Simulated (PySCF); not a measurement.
## Geometry relaxation, with input and output: SiNH5 (charge +1) (part 1 of 2)

System: SiNH5, charge +1, multiplicity 2.
Method: HF/3-21G, UHF (PySCF 2.14.0).

The atoms were displaced at random from an optimised geometry. The geometry is that of the parent species in another charge or spin state. Figures and captions count atoms from 1; the log counts them from 0 in places.

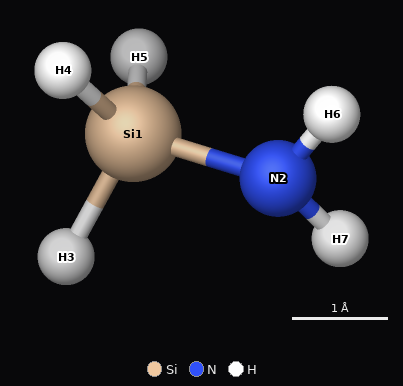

*The starting structure (ball-and-stick view, seen at a tilt; atoms are numbered from 1 in the order of the input).*

### The input (run.py)
```python
from pyscf import gto, symm
from pyscf.hessian import thermo
from pyscf.geomopt.geometric_solver import kernel as optimise

mol = gto.Mole()
mol.atom = [
    ('Si', (-0.449295, -0.278519, -0.417652)),
    ('N', (0.589674, 0.342272, 0.804979)),
    ('H', (-0.013425, -1.713575, -0.627565)),
    ('H', (-1.781610, -0.271979, 0.062516)),
    ('H', (-0.376930, 0.397766, -1.683408)),
    ('H', (0.394489, 1.214838, 1.196220)),
    ('H', (1.618299, 0.293903, 0.760662)),
]
mol.charge = 1
mol.spin = 1
mol.max_memory = 1860
mol.basis = '3-21g'
mol.verbose = 3
mol.build()

mf = mol.UHF()
mf.conv_tol = 1e-10
mf = mf.newton()
converged, mol_eq = optimise(mf, maxsteps=80)
print('converged:', converged)
print(mol_eq.tostring())

mf.reset(mol_eq)
mol = mol_eq
mf.kernel()
e_final = mf.e_tot
print('Final energy', e_final)
hess = mf.Hessian().kernel()
modes = thermo.harmonic_analysis(mol, hess)
thermo.dump_normal_mode(mol, modes)
symm.geom.TOLERANCE = 1e-3  # for the symmetry number
th = thermo.thermo(mf, modes['freq_au'], 298.15, 101325)
thermo.dump_thermo(mol, th)
```

Machine: 1 thread of Intel Xeon (Granite Rapids), 32 GiB of memory available, shared host.

Launched with:
```bash
OMP_NUM_THREADS=1 python run.py
```

### What the program printed
```
[file] SyntaxWarning: invalid escape sequence '\W'
  S = {(paw_set(r)[0], bool(re.search(r"spin_orbit\W+true|paw_fr", str((r.get("files") or {}).get("input") or "")) or re.search("(?i)spin.orbit\W+(value\W+)?(true|yes)|value\W+spin-orbit", json.dumps(r.get("inputs"), default=str)))) for r in records}

#|     Arguments passed to driver run_optimizer():      |#
customengine              <pyscf.geomopt.geometric_solver.PySCFEngine object>
maxiter                   80
----------------------------------------------------------
Custom engine selected.
Bonds will be generated from interatomic distances less than 1.20 times sum of covalent radii
21 internal coordinates being used (instead of 21 Cartesians)
Internal coordinate system (atoms numbered from 1):
Distance 1-2
Distance 1-3
Distance 1-4
Distance 1-5
Distance 2-6
Distance 2-7
Angle 2-1-3
Angle 2-1-4
Angle 2-1-5
Angle 3-1-4
Angle 3-1-5
Angle 4-1-5
Angle 1-2-6
Angle 1-2-7
Angle 6-2-7
Dihedral 3-1-2-6
Dihedral 3-1-2-7
Dihedral 4-1-2-6
Dihedral 4-1-2-7
Dihedral 5-1-2-6
Dihedral 5-1-2-7
Translation-X 1-7
Translation-Y 1-7
Translation-Z 1-7
Rotation-A 1-7
Rotation-B 1-7
Rotation-C 1-7
<class 'geometric.internal.Distance'> : 6
<class 'geometric.internal.Angle'> : 9
<class 'geometric.internal.Dihedral'> : 6
<class 'geometric.internal.TranslationX'> : 1
<class 'geometric.internal.TranslationY'> : 1
<class 'geometric.internal.TranslationZ'> : 1
<class 'geometric.internal.RotationA'> : 1
<class 'geometric.internal.RotationB'> : 1
<class 'geometric.internal.RotationC'> : 1
> ===== Optimization Info: ====
> Job type: Energy minimization
> Maximum number of optimization cycles: 80
> Initial / maximum trust radius (Angstrom): 0.100 / 0.300
> Convergence Criteria:
> Will converge when all 5 criteria are reached:
>  |Delta-E| < 1.00e-06
>  RMS-Grad  < 3.00e-04
>  Max-Grad  < 4.50e-04
>  RMS-Disp  < 1.20e-03
>  Max-Disp  < 1.80e-03
> === End Optimization Info ===

Geometry optimization cycle 1
Cartesian coordinates (Angstrom)
 Atom        New coordinates             dX        dY        dZ
  Si  -0.449295  -0.278519  -0.417652    0.000000  0.000000  0.000000
   N   0.589674   0.342272   0.804979    0.000000  0.000000  0.000000
   H  -0.013425  -1.713575  -0.627565    0.000000  0.000000  0.000000
   H  -1.781610  -0.271979   0.062516    0.000000  0.000000  0.000000
   H  -0.376930   0.397766  -1.683408    0.000000  0.000000  0.000000
   H   0.394489   1.214838   1.196220    0.000000  0.000000  0.000000
   H   1.618299   0.293903   0.760662    0.000000  0.000000  0.000000

WARN: Mole.unit (angstrom) is changed to Bohr

WARN: HOMO -0.282263259894589 >= LUMO -0.282263259894589

converged SCF energy = -344.13214836258  <S^2> = 0.76137171  2S+1 = 2.0113396
--------------- SecondOrderUHF_Scanner gradients ---------------
         x                y                z
0 Si     0.0498757720     0.0923631466     0.0657622034
1 N    -0.0809780870    -0.0352592080    -0.0115752831
2 H    -0.0004754253    -0.0152085860    -0.0048744489
3 H     0.0197733783    -0.0064959639    -0.0150636475
4 H    -0.0121322941    -0.0196945487     0.0079583076
5 H     0.0197528782    -0.0349181479    -0.0355657662
6 H     0.0041837780     0.0192133078    -0.0066413653
----------------------------------------------
cycle 1: E = -344.132148363  dE = -344.132  norm(grad) = 0.167621
Step    0 : Gradient = 6.335e-02/1.239e-01 (rms/max) Energy = -344.1321483626
Hessian Eigenvalues: 2.30000e-02 3.29314e-02 5.00000e-02 ... 3.35464e-01 4.26716e-01 5.21734e-01

Geometry optimization cycle 2
Cartesian coordinates (Angstrom)
 Atom        New coordinates             dX        dY        dZ
  Si  -0.508435  -0.381542  -0.493107   -0.059140 -0.103023 -0.075455
   N   0.643864   0.452839   0.711282    0.054190  0.110567 -0.093697
   H  -0.004701  -1.750945  -0.631964    0.008724 -0.037370 -0.004399
   H  -1.846122  -0.271028   0.119896   -0.064512  0.000951  0.057380
   H  -0.336969   0.430067  -1.720811    0.039961  0.032301 -0.037403
   H   0.386413   1.247844   1.306758   -0.008076  0.033006  0.110538
   H   1.647151   0.257471   0.803697    0.028852 -0.036432  0.043035
converged SCF energy = -344.167713552468  <S^2> = 0.7607202  2S+1 = 2.0106916
--------------- SecondOrderUHF_Scanner gradients ---------------
         x                y                z
0 Si     0.0193220988     0.0098368634     0.0199788042
1 N    -0.0183592749    -0.0157692441    -0.0151169311
2 H    -0.0028002767    -0.0004909351    -0.0030604516
3 H    -0.0048941718    -0.0015201400    -0.0012534976
4 H    -0.0011926657     0.0000275538    -0.0050721345
5 H     0.0035670486     0.0040291030     0.0022103443
6 H     0.0043572418     0.0038867989     0.0023138664
----------------------------------------------
cycle 2: E = -344.167713552  dE = -0.0355652  norm(grad) = 0.0427696
Step    1 : Displace = 1.029e-01/1.547e-01 (rms/max) Trust = 1.000e-01 (=) Grad = 1.617e-02/2.948e-02 (rms/max) E (change) = -344.1677135525 (-3.557e-02) Quality = 1.055
Hessian Eigenvalues: 2.30002e-02 3.18957e-02 5.00000e-02 ... 3.09001e-01 4.26694e-01 5.33556e-01

Geometry optimization cycle 3
Cartesian coordinates (Angstrom)
 Atom        New coordinates             dX        dY        dZ
  Si  -0.531386  -0.396575  -0.525427   -0.022950 -0.015033 -0.032321
   N   0.643736   0.463350   0.693674   -0.000129  0.010511 -0.017608
   H   0.028182  -1.748019  -0.604503    0.032884  0.002926  0.027461
   H  -1.826691  -0.247285   0.146392    0.019431  0.023743  0.026496
   H  -0.327591   0.448297  -1.712082    0.009378  0.018230  0.008729
   H   0.362159   1.234476   1.305363   -0.024255 -0.013368 -0.001395
   H   1.632792   0.230461   0.792335   -0.014359 -0.027010 -0.011362
converged SCF energy = -344.169667352446  <S^2> = 0.76045926  2S+1 = 2.010432
--------------- SecondOrderUHF_Scanner gradients ---------------
         x                y                z
0 Si     0.0046513082     0.0013163410     0.0056643117
1 N    -0.0055013663    -0.0058312608    -0.0079619077
2 H     0.0001974453     0.0002605399    -0.0002522339
3 H    -0.0003648687     0.0006345967     0.0004640268
4 H     0.0008848242     0.0010337804     0.0001266100
5 H    -0.0003524528     0.0022459747     0.0017242536
6 H     0.0004851101     0.0003400281     0.0002349395
----------------------------------------------
cycle 3: E = -344.169667352  dE = -0.0019538  norm(grad) = 0.0139445
Step    2 : Displace = 3.388e-02/4.324e-02 (rms/max) Trust = 1.414e-01 (+) Grad = 5.271e-03/1.130e-02 (rms/max) E (change) = -344.1696673524 (-1.954e-03) Quality = 1.136
Hessian Eigenvalues: 2.30001e-02 3.10553e-02 5.00000e-02 ... 2.78348e-01 4.27363e-01 5.30428e-01

Geometry optimization cycle 4
Cartesian coordinates (Angstrom)
 Atom        New coordinates             dX        dY        dZ
  Si  -0.535446  -0.391971  -0.534956   -0.004060  0.004604 -0.009528
   N   0.653082   0.471160   0.701172    0.009346  0.007810  0.007497
   H   0.029299  -1.742264  -0.600564    0.001117  0.005755  0.003939
   H  -1.826952  -0.250377   0.140089   -0.000261 -0.003092 -0.006303
   H  -0.344282   0.439071  -1.729617   -0.016691 -0.009226 -0.017535
   H   0.367823   1.232688   1.317527    0.005664 -0.001788  0.012164
   H   1.637677   0.226399   0.802102    0.004885 -0.004063  0.009767
converged SCF energy = -344.169936920911  <S^2> = 0.76041009  2S+1 = 2.0103831
--------------- SecondOrderUHF_Scanner gradients ---------------
         x                y                z
0 Si     0.0007000317     0.0007656192     0.0016850040
1 N    -0.0005324927    -0.0011008089    -0.0016431197
2 H     0.0001074606     0.0001651709    -0.0000326072
3 H     0.0004062292     0.0000845434    -0.0002615107
4 H     0.0001293975    -0.0000022077     0.0003303366
5 H    -0.0003818353     0.0001505498     0.0000677712
6 H    -0.0004287910    -0.0000628667    -0.0001458742
----------------------------------------------
cycle 4: E = -344.169936921  dE = -0.000269568  norm(grad) = 0.00298314
Step    3 : Displace = 1.425e-02/2.604e-02 (rms/max) Trust = 2.000e-01 (+) Grad = 1.128e-03/2.048e-03 (rms/max) E (change) = -344.1699369209 (-2.696e-04) Quality = 1.211
Hessian Eigenvalues: 2.30001e-02 3.10662e-02 5.00000e-02 ... 2.31564e-01 4.27874e-01 5.32739e-01

Geometry optimization cycle 5
Cartesian coordinates (Angstrom)
 Atom        New coordinates             dX        dY        dZ
  Si  -0.536405  -0.391731  -0.538864   -0.000960  0.000240 -0.003908
   N   0.655184   0.473391   0.704126    0.002102  0.002231  0.002955
   H   0.028307  -1.742688  -0.600977   -0.000992 -0.000424 -0.000413
   H  -1.827392  -0.251347   0.139632   -0.000440 -0.000970 -0.000457
   H  -0.348733   0.436836  -1.736133   -0.004451 -0.002235 -0.006516
   H   0.370582   1.233241   1.321846    0.002759  0.000552  0.004319
   H   1.639659   0.227004   0.806122    0.001982  0.000605  0.004020
converged SCF energy = -344.169958350471  <S^2> = 0.76042519  2S+1 = 2.0103982
--------------- SecondOrderUHF_Scanner gradients ---------------
         x                y                z
0 Si     0.0001131357     0.0002141131     0.0002269465
1 N    -0.0000106341     0.0001359468     0.0000234047
2 H     0.0000519232    -0.0000618781     0.0000022870
3 H     0.0000560531     0.0000244650    -0.0000342813
4 H    -0.0000345546    -0.0000195712     0.0000105539
5 H    -0.0000878203    -0.0001958798    -0.0001606695
6 H    -0.0000881031    -0.0000971958    -0.0000682413
----------------------------------------------
cycle 5: E = -344.16995835  dE = -2.14296e-05  norm(grad) = 0.000485991
Step    4 : Displace = 4.649e-03/8.223e-03 (rms/max) Trust = 2.828e-01 (+) Grad = 1.837e-04/3.319e-04 (rms/max) E (change) = -344.1699583505 (-2.143e-05) Quality = 1.096
Hessian Eigenvalues: 2.30001e-02 3.14004e-02 5.00000e-02 ... 2.19231e-01 4.26778e-01 5.36071e-01

Geometry optimization cycle 6
Cartesian coordinates (Angstrom)
 Atom        New coordinates             dX        dY        dZ
  Si  -0.536783  -0.392059  -0.539269   -0.000377 -0.000328 -0.000405
   N   0.655313   0.473446   0.704494    0.000129  0.000054  0.000367
   H   0.027741  -1.742824  -0.601281   -0.000566 -0.000136 -0.000304
   H  -1.827895  -0.251960   0.139367   -0.000503 -0.000613 -0.000265
   H  -0.348615   0.436763  -1.736303    0.000118 -0.000073 -0.000170
   H   0.371432   1.233757   1.322286    0.000850  0.000516  0.000440
   H   1.640008   0.227583   0.806458    0.000349  0.000579  0.000337
converged SCF energy = -344.169959026833  <S^2> = 0.76043164  2S+1 = 2.0104046
--------------- SecondOrderUHF_Scanner gradients ---------------
         x                y                z
0 Si     0.0000483889     0.0000099787     0.0000174080
1 N     0.0000151205     0.0000695905     0.0000306202
2 H    -0.0000050211     0.0000225854     0.0000046855
3 H    -0.0000009845     0.0000066370    -0.0000005866
4 H    -0.0000211783    -0.0000143139    -0.0000037520
5 H    -0.0000165497    -0.0000664312    -0.0000413819
6 H    -0.0000197758    -0.0000280466    -0.0000069932
----------------------------------------------
cycle 6: E = -344.169959027  dE = -6.76362e-07  norm(grad) = 0.000132851
```

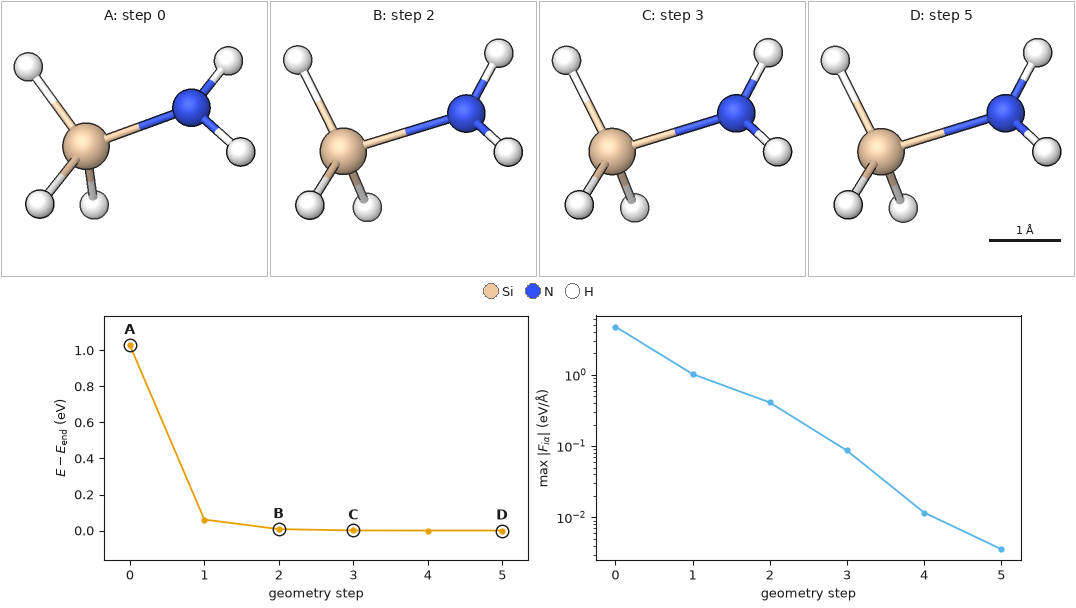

*Frames of the relaxation (ball-and-stick view, seen at a tilt) above the curves, on which the letters mark them (steps are counted from 0).*

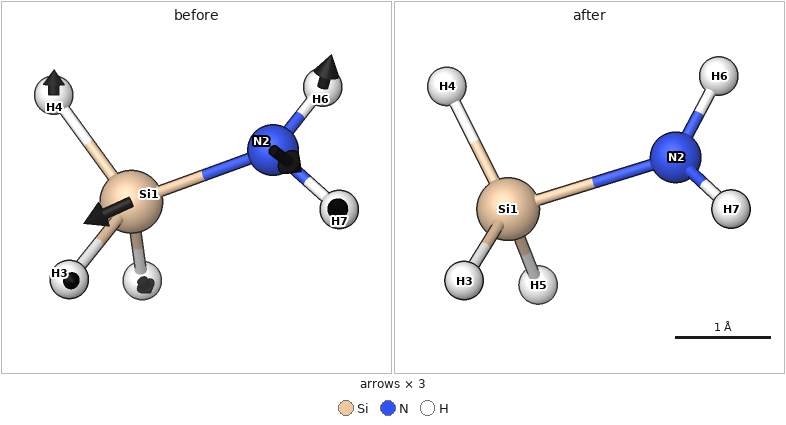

*Before (left) and after (right) the relaxation, at one scale (ball-and-stick view, seen at a tilt). The black arrows give the displacements, magnified 3 times.*

Over 5 geometry steps the energy falls by 1.029 eV. Largest force component: 4.7 eV/Å at the start, 0.0036 eV/Å at the end. Si1 moves most after the best rigid fit: 0.19 Å. Largest moves by element: Si 0.19 Å, N 0.18 Å, H 0.13 Å. Among the contacts that change: Si1–N2 1.720 → 1.928 Å, Si1–H3 1.514 → 1.465 Å, Si1–H4 1.416 → 1.465 Å, N2–H6 0.976 → 1.020 Å. Among the angles that change: N2–Si1–H5 115.2° → 101.1°, H3–Si1–H5 108.0° → 115.9°, H6–N2–H7 105.0° → 112.8°. (Atoms are counted from 1 in the order of the input.)

The PySCF run behind this (7 atoms in its input) took 2.8 s on one thread of Intel Xeon 6975P-C (Granite Rapids). The machine was shared with other jobs, which can slow a run.
